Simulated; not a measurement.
# Geometry relaxation, with input and output: Sc$_{7}$VN$_{8}$ (part 1 of 3)

The run: geometry relaxation of Sc$_{7}$VN$_{8}$ (Fm-3m, 16 atoms in the cell). Method and program: DFT PBE, scalar-relativistic, plane waves, PAW, spin-polarised.

The structure was built on a prototype by a generator; it need not be a known phase. Figures and captions count atoms from 1; the log counts them from 0 in places.

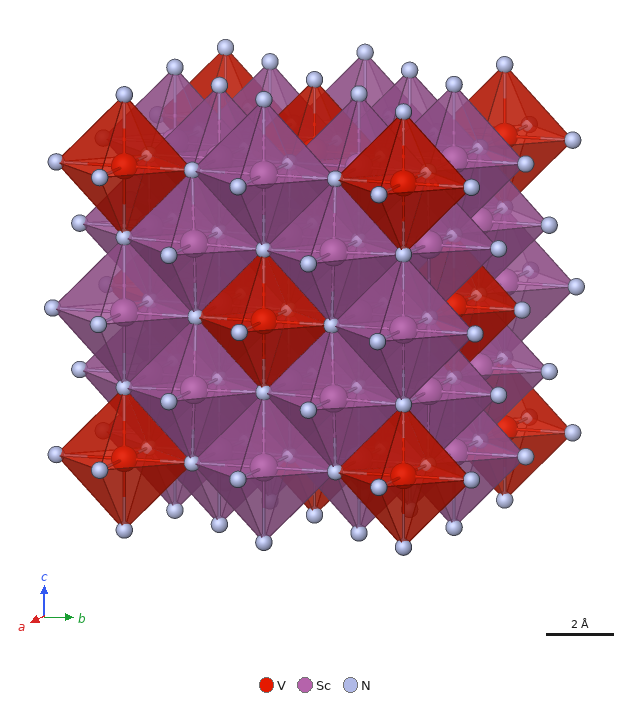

*The input geometry (polyhedral view of the cell 4 times as large as that of the calculation, set on its symmetry axes, seen slightly off an axis; polyhedra are completed across the faces of the cell).*

### The input
```yaml
crystal:
  lattice:
    - [-4.4539219469, 4.4539219469, 0.0]
    - [-4.4539219469, 0.0, 4.4539219469]
    - [0.0, 4.4539219469, 4.4539219469]
  atoms:
    - { symbol: V, position: [0.0, 0.0, 0.0], spin: 0.76 }
    - { symbol: Sc, position: [0.5, 0.0, 0.0] }
    - { symbol: Sc, position: [0.0, 0.5, 0.0] }
    - { symbol: Sc, position: [0.0, 0.0, 0.5] }
    - { symbol: Sc, position: [0.5, 0.5, 0.0] }
    - { symbol: Sc, position: [0.5, 0.0, 0.5] }
    - { symbol: Sc, position: [0.0, 0.5, 0.5] }
    - { symbol: Sc, position: [0.5, 0.5, 0.5] }
    - { symbol: "N", position: [0.75, 0.75, 0.75] }
    - { symbol: "N", position: [0.2435309143, 0.7564690857, 0.7564690857] }
    - { symbol: "N", position: [0.7564690857, 0.2435309143, 0.7564690857] }
    - { symbol: "N", position: [0.7564690857, 0.7564690857, 0.2435309143] }
    - { symbol: "N", position: [0.2435309143, 0.2435309143, 0.7564690857] }
    - { symbol: "N", position: [0.2435309143, 0.7564690857, 0.2435309143] }
    - { symbol: "N", position: [0.7564690857, 0.2435309143, 0.2435309143] }
    - { symbol: "N", position: [0.25, 0.25, 0.25] }
basis:
  ecutwfc: 420
kpoints:
  mp_grid: { grid: [8, 8, 8] }
hamiltonian:
  xc: pbe
scf:
  occupations: { method: gaussian, width: 0.1 }
output:
  forces: true
  stress: true
  eigenvalues: true
  populations: true
  write_density: true
  write_potential: true
  elf: true
  volumetric_format: npy
magnetization:
  spin_polarized: true
relax:
  adjacent_minimum: "off"
  f_tol: 0.005
  max_steps: 80
  cell: { stress_tol: 0.05 }
```

Command:
```bash
dft run input.yaml --threads 4 --pin off --max-ram 10240MiB --backend cpu --events-out ev --progress --plain --runs-dir out
```

### What the program printed
```
Engine: dft, aarch64-unknown-linux-gnu
Pseudopotentials: kind: paw
Pseudopotential: V, paw, valence charge 13, recommended cutoff 420 eV (normal), V.paw
Pseudopotential: Sc, paw, valence charge 11, recommended cutoff 420 eV (normal), Sc.paw
Pseudopotential: N, paw, valence charge 5, recommended cutoff 420 eV (normal), N.paw
Functional definition: PBE
  parameter kappa = 0.804
  parameter beta = 0.06672455060314922
  exchange = pbe_x(kappa = kappa, mu = beta*pi^2/3)
  correlation = pbe_c(beta = beta)
Crystal: 16 atoms, lattice volume = 176.709 Å³
Basis set: ecut = 420 eV, 3479 PW (Γ), exchange–correlation on 90×90×90 points (8 copies of the dense FFT grid, shifted against one another)
Bands: 82, of which v1, the nominal top of the filled ones, is band 65 counted from 1 (64 counted from 0)
Symmetry: 48 space group operations
Space group: Fm-3m (ITA 225), of the structure as read, at distance tolerance 5.6e-5 Å
Magnetic group: BNS 225.116 (UNI 1618), of the structure as read, at distance tolerance 5.6e-5 Å
k-points: 29 of 512
Non-local potential: V, projectors of the file, l = 0: 3, l = 1: 2, l = 2: 3, l = 3: 1
Non-local potential: Sc, projectors of the file, l = 0: 3, l = 1: 2, l = 2: 3, l = 3: 1
Non-local potential: N, projectors of the file, l = 0: 2, l = 1: 2, l = 2: 1
PAW form: soft (Blöchl's): semilocal exchange-correlation on the pseudo side does not see the compensation charge
PAW one-centre angular grid: V, 590 points (default); XC on 64 Gauss nodes
PAW one-centre angular grid: Sc, 590 points (default); XC on 64 Gauss nodes
PAW one-centre angular grid: N, 110 points (default); XC on 64 Gauss nodes
Initial density: superposition of atomic densities (chi_scale 0.1, normalization cell, long waves kept (reshape's long-wave potential 0.02 eV rms))
Starting moments: Σ|m| = 0.76 μB on 1 of 16 sites
Initial wavefunctions: pseudopotential atomic-orbital guess
Functional: x = pbe(κ = 0.804, μ = 0.2195149727645171), c = pbe(β = 0.06672455060314922)
SCF iter   1: F=—  HF=-20966.120701 eV  |F-HF|=—  |Δ(HF+E_count)|=         —  Δρ=4.08e-2 (↑4.08e-2 ↓3.54e-2)  dr2=1.52e1  dr2_m=4.31e-2  M=0.495 μB ∫|m|=0.659 μB  β_m=0.30  ethr=3.10e-3  ⟨swp⟩=4.1  Hψ=14305  notcnv=0  defer=8
Mixer restart at iter 1: flushing history
preconditioner: auto → Kerker (q_TF=auto, 2.592 Å⁻¹)  [metal: Δε(μ)=0.007 eV  Ē_g=17.143 eV  σ=0.100 eV  W_gap=0.04  n_scr=58 (ndim 8)  ℏωp=29.0 eV  f_vac=0.000  D(μ)=3.38/eV (n_scr^D=14)]
spin=Collinear: Kerker preconditioning applied to the charge; magnetization (m = ρ↑ − ρ↓) channel mixes plain (no charge-response kernel on spin).
SCF iter   2: F=—  HF=-20964.009618 eV  |F-HF|=—  |Δ(HF+E_count)|=    2.11e0  Δρ=2.17e-2 (↑2.17e-2 ↓1.95e-2)  dr2=4.45e0  dr2_m=1.35e-2  M=0.515 μB ∫|m|=0.659 μB  β_m=0.43  ethr=3.10e-3  ⟨swp⟩=3.2  Hψ=9540  notcnv=0  defer=462
SCF iter   3: F=—  HF=-20963.171358 eV  |F-HF|=—  |Δ(HF+E_count)|=   8.38e-1  Δρ=1.10e-2 (↑1.10e-2 ↓1.06e-2)  dr2=5.12e-1  dr2_m=1.71e-3  M=0.591 μB ∫|m|=0.688 μB  β_m=0.72  ethr=3.10e-3  ⟨swp⟩=2.8  Hψ=7191  notcnv=0  defer=495
SCF iter   4: F=—  HF=-20963.527540 eV  |F-HF|=—  |Δ(HF+E_count)|=   3.56e-1  Δρ=4.00e-3 (↑4.00e-3 ↓3.92e-3)  dr2=7.92e-2  dr2_m=2.61e-4  M=0.639 μB ∫|m|=0.729 μB  β_m=0.78  ethr=3.94e-4  ⟨swp⟩=2.8  Hψ=9807  notcnv=0  defer=485
SCF iter   5: F=—  HF=-20963.554963 eV  |F-HF|=—  |Δ(HF+E_count)|=         —  Δρ=6.25e-3 (↑6.25e-3 ↓3.22e-3)  dr2=5.49e-2  dr2_m=3.30e-2  M=0.875 μB ∫|m|=0.971 μB  β_m=0.78  ethr=6.09e-5  ⟨swp⟩=2.0  Hψ=6780  notcnv=0  defer=485
Mixer restart at iter 5: flushing history
SCF iter   6: F=—  HF=-20963.542957 eV  |F-HF|=—  |Δ(HF+E_count)|=   1.20e-2  Δρ=1.74e-3 (↑1.03e-3 ↓1.74e-3)  dr2=5.48e-3  dr2_m=8.88e-4  M=0.861 μB ∫|m|=0.973 μB  β_m=0.81  ethr=4.22e-5  ⟨swp⟩=2.2  Hψ=9032  notcnv=0  defer=484
SCF iter   7: F=—  HF=-20963.547059 eV  |F-HF|=—  |Δ(HF+E_count)|=   4.10e-3  Δρ=1.46e-3 (↑1.46e-3 ↓1.18e-3)  dr2=1.31e-3  dr2_m=2.60e-3  M=0.917 μB ∫|m|=1.033 μB  β_m=0.91  ethr=4.22e-6  ⟨swp⟩=2.0  Hψ=9302  notcnv=0  defer=485
SCF iter   8: F=—  HF=-20963.546946 eV  |F-HF|=—  |Δ(HF+E_count)|=   1.13e-4  Δρ=2.11e-4 (↑1.99e-4 ↓2.11e-4)  dr2=7.36e-4  dr2_m=3.64e-6  M=0.932 μB ∫|m|=1.057 μB  β_m=0.95  ethr=1.01e-6  ⟨swp⟩=2.0  Hψ=8635  notcnv=0  defer=485
SCF iter   9: F=—  HF=-20963.546937 eV  |F-HF|=—  |Δ(HF+E_count)|=   8.39e-6  Δρ=6.25e-4 (↑6.25e-4 ↓2.63e-4)  dr2=5.00e-4  dr2_m=2.73e-4  M=0.956 μB ∫|m|=1.081 μB  β_m=0.98  ethr=5.66e-7  ⟨swp⟩=2.0  Hψ=8558  notcnv=0  defer=485
SCF iter  10: F=—  HF=-20963.546956 eV  |F-HF|=—  |Δ(HF+E_count)|=   1.89e-5  Δρ=4.41e-4 (↑4.41e-4 ↓1.31e-4)  dr2=3.18e-4  dr2_m=1.14e-4  M=0.963 μB ∫|m|=1.090 μB  β_m=0.97  ethr=3.85e-7  ⟨swp⟩=2.0  Hψ=6378  notcnv=0  defer=485
SCF iter  11: F=—  HF=-20963.546920 eV  |F-HF|=—  |Δ(HF+E_count)|=   3.61e-5  Δρ=3.57e-5 (↑3.57e-5 ↓1.76e-5)  dr2=3.61e-6  dr2_m=5.00e-7  M=0.962 μB ∫|m|=1.090 μB  β_m=0.99  ethr=2.45e-7  ⟨swp⟩=2.0  Hψ=8548  notcnv=0  defer=485
SCF iter  12: F=—  HF=-20963.546861 eV  |F-HF|=—  |Δ(HF+E_count)|=   5.86e-5  Δρ=2.12e-5 (↑2.12e-5 ↓1.68e-5)  dr2=1.22e-7  dr2_m=5.60e-7  M=0.961 μB ∫|m|=1.089 μB  β_m=0.88  ethr=2.78e-9  ⟨swp⟩=2.0  Hψ=7277  notcnv=0  defer=485
SCF iter  13: F=—  HF=-20963.546861 eV  |F-HF|=—  |Δ(HF+E_count)|=   1.29e-7  Δρ=4.06e-6 (↑3.24e-6 ↓4.06e-6)  dr2=1.60e-7  dr2_m=6.42e-10  M=0.961 μB ∫|m|=1.090 μB  β_m=0.94  ethr=9.40e-11  ⟨swp⟩=2.0  Hψ=8569  notcnv=0  defer=485
SCF iter  14: F=—  HF=-20963.546861 eV  |F-HF|=—  |Δ(HF+E_count)|=   8.23e-9  Δρ=3.39e-6 (↑1.46e-6 ↓3.39e-6)  dr2=1.52e-8  dr2_m=8.61e-9  M=0.962 μB ∫|m|=1.090 μB  β_m=0.92  ethr=9.40e-11  ⟨swp⟩=2.0  Hψ=7942  notcnv=0  defer=485
SCF iter  15: F=—  HF=-20963.546861 eV  |F-HF|=—  |Δ(HF+E_count)|=   2.97e-9  Δρ=9.20e-7 (↑7.72e-7 ↓9.20e-7)  dr2=3.94e-10  dr2_m=1.08e-9  M=0.962 μB ∫|m|=1.090 μB  β_m=0.96  ethr=1.17e-11  ⟨swp⟩=2.0  Hψ=7834  notcnv=0  defer=485
SCF iter  16: F=-20963.546861 eV  HF=-20963.546861 eV  |F-HF|=7.49e-10  |Δ(HF+E_count)|=  1.06e-10  Δρ=4.11e-7 (↑4.11e-7 ↓1.37e-7)  dr2=8.05e-10  dr2_m=3.77e-11  M=0.962 μB ∫|m|=1.090 μB  ethr=1.00e-12  ⟨swp⟩=12.1  Hψ=25352  notcnv=0
SCF 1 converged in 16 iterations: F = -20963.546861 eV  dr2 = 8.05e-10
  greatest PAW one-centre occupation: 1.000 electrons in one spin orbital (limit 2), on the V atom at site 0 (counted from 0), in its partial waves of l = 0
relax step   1: F+E_penalty+E_count = -20963.54686134 eV  Δ(F+E_penalty+E_count) = +0.000e0 eV  max|allowed force component| = 2.105e-2 eV/Å  Δτ_max = 0.0000 Å  P = -0.001 GPa  Ω = 176.709 Å³  (16 SCF iters, dr2 threshold 1.00e-7 eV, accepted)
Crystal: 16 atoms, lattice volume = 176.719 Å³
Initial density: handed on by an earlier stage of this run
Starting moments: Σ|m| = 0.76 μB on 1 of 16 sites; this step starts from the density that it was given
Initial wavefunctions: those handed on with the density
iter 1 solved again at ethr=1.50e-8 eV; its pass at ethr=3.10e-3 eV (dr2=1.95e-5 eV) is discarded
SCF iter   1: F=—  HF=-20963.546933 eV  |F-HF|=—  |Δ(HF+E_count)|=         —  Δρ=1.89e-4 (↑1.89e-4 ↓1.06e-4)  dr2=1.96e-5  dr2_m=3.34e-5  M=0.954 μB ∫|m|=1.082 μB  β_m=0.65  ethr=1.50e-8  ⟨swp⟩=2.0  Hψ=18234  notcnv=0
preconditioner: auto → Kerker (q_TF=auto, 2.501 Å⁻¹)  [metal: Δε(μ)=0.013 eV  Ē_g=16.799 eV  σ=0.100 eV  W_gap=0.08  n_scr=58 (ndim 8)  ℏωp=29.0 eV  f_vac=0.000  D(μ)=5.20/eV (n_scr^D=26)]
spin=Collinear: Kerker preconditioning applied to the charge; magnetization (m = ρ↑ − ρ↓) channel mixes plain (no charge-response kernel on spin).
SCF iter   2: F=—  HF=-20963.546922 eV  |F-HF|=—  |Δ(HF+E_count)|=   1.06e-5  Δρ=8.33e-5 (↑8.33e-5 ↓6.85e-5)  dr2=2.73e-6  dr2_m=8.78e-6  M=0.953 μB ∫|m|=1.081 μB  β_m=0.65  ethr=1.50e-8  ⟨swp⟩=2.0  Hψ=8545  notcnv=0
SCF iter   3: F=—  HF=-20963.546921 eV  |F-HF|=—  |Δ(HF+E_count)|=   9.25e-7  Δρ=2.58e-5 (↑2.11e-5 ↓2.58e-5)  dr2=2.84e-7  dr2_m=8.38e-7  M=0.951 μB ∫|m|=1.079 μB  β_m=0.78  ethr=2.10e-9  ⟨swp⟩=2.0  Hψ=8564  notcnv=0
SCF iter   4: F=—  HF=-20963.546922 eV  |F-HF|=—  |Δ(HF+E_count)|=   7.41e-7  Δρ=1.04e-5 (↑3.21e-6 ↓1.04e-5)  dr2=5.78e-7  dr2_m=2.95e-8  M=0.950 μB ∫|m|=1.078 μB  β_m=0.89  ethr=2.18e-10  ⟨swp⟩=2.0  Hψ=8574  notcnv=0
SCF iter   5: F=—  HF=-20963.546922 eV  |F-HF|=—  |Δ(HF+E_count)|=   1.58e-7  Δρ=4.70e-6 (↑4.70e-6 ↓3.75e-6)  dr2=3.76e-7  dr2_m=7.04e-10  M=0.950 μB ∫|m|=1.078 μB  β_m=0.94  ethr=2.18e-10  ⟨swp⟩=2.0  Hψ=8574  notcnv=0
SCF iter   6: F=—  HF=-20963.546922 eV  |F-HF|=—  |Δ(HF+E_count)|=   1.19e-7  Δρ=7.12e-6 (↑7.12e-6 ↓3.32e-6)  dr2=5.61e-8  dr2_m=3.12e-8  M=0.950 μB ∫|m|=1.078 μB  β_m=0.94  ethr=2.18e-10  ⟨swp⟩=2.1  Hψ=8576  notcnv=0
SCF iter   7: F=—  HF=-20963.546922 eV  |F-HF|=—  |Δ(HF+E_count)|=   2.77e-8  Δρ=5.28e-6 (↑5.28e-6 ↓1.71e-6)  dr2=2.91e-8  dr2_m=1.74e-8  M=0.950 μB ∫|m|=1.078 μB  β_m=0.97  ethr=4.31e-11  ⟨swp⟩=2.0  Hψ=8558  notcnv=0
SCF iter   8: F=—  HF=-20963.546922 eV  |F-HF|=—  |Δ(HF+E_count)|=   1.84e-8  Δρ=2.90e-6 (↑2.90e-6 ↓9.64e-7)  dr2=1.37e-8  dr2_m=5.19e-9  M=0.950 μB ∫|m|=1.077 μB  β_m=0.94  ethr=2.24e-11  ⟨swp⟩=2.0  Hψ=8573  notcnv=0
SCF iter   9: F=—  HF=-20963.546922 eV  |F-HF|=—  |Δ(HF+E_count)|=   4.74e-9  Δρ=1.15e-6 (↑1.15e-6 ↓2.44e-7)  dr2=2.61e-9  dr2_m=7.30e-10  M=0.950 μB ∫|m|=1.077 μB  β_m=0.97  ethr=1.06e-11  ⟨swp⟩=2.0  Hψ=8565  notcnv=0
SCF iter  10: F=-20963.546922 eV  HF=-20963.546922 eV  |F-HF|=5.65e-9  |Δ(HF+E_count)|=   1.88e-9  Δρ=1.06e-6 (↑1.06e-6 ↓3.33e-7)  dr2=6.00e-9  dr2_m=2.39e-10  M=0.950 μB ∫|m|=1.077 μB  ethr=2.01e-12  ⟨swp⟩=4.5  Hψ=21274  notcnv=0
SCF 2 converged in 10 iterations: F = -20963.546922 eV  dr2 = 6.00e-9
relax step   2: F+E_penalty+E_count = -20963.54692222 eV  Δ(F+E_penalty+E_count) = -6.088e-5 eV  max|allowed force component| = 6.660e-3 eV/Å  Δτ_max = 0.0011 Å  P = -0.027 GPa  Ω = 176.719 Å³  energy of the carried Pulay correction = -2.744e-5 eV  (10 SCF iters, dr2 threshold 2.77e-8 eV, accepted)
Crystal: 16 atoms, lattice volume = 176.685 Å³
iter 1 solved again at ethr=9.54e-9 eV; its pass at ethr=3.10e-3 eV (dr2=1.24e-5 eV) is discarded
```

The PBE cell relaxation behind this (16 atoms in its input) took 1.9 min of wall time on 4 threads of Arm Neoverse V1, with a peak memory of 1.2 GiB. The host was shared, and the program was a development build.
